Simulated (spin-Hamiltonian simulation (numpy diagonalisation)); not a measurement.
# Muon spin polarisation beside ¹⁹F nuclei

Without an applied field, a muon's spin precesses in the fields of nearby nuclear moments. The curve is computed for a muon at rest with two ¹⁹F nuclei 1.16 Å away that it sees at an angle of 135°, averaged over a powder.

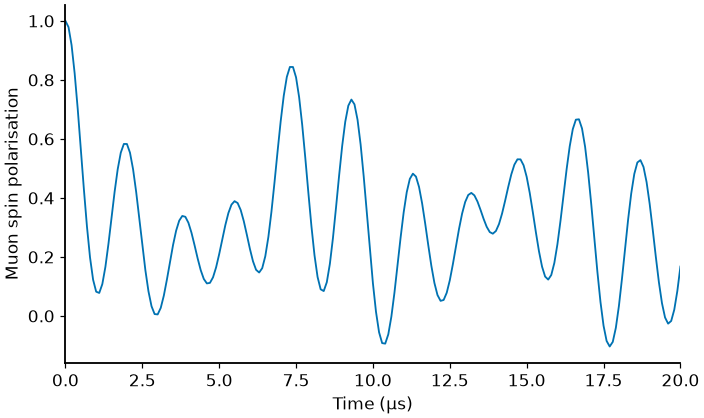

The polarisation first falls to 0.08 at 1.1 µs. Several frequencies overlap in the signal; the strongest parts are near 0.54 and 0.43 MHz. They scale with the dipolar frequency (μ₀/4π) h γ_μ γ_n / r³, 0.232 MHz for the ¹⁹F nuclei, and so with 1/r³: the signal measures the distance to them. For this arrangement of nuclei a share of 0.34 doesn't oscillate. The whole curve is multiplied by a slow Gaussian damping (0.028 µs⁻¹) that stands for all other nuclei, so it tends to zero at long times.
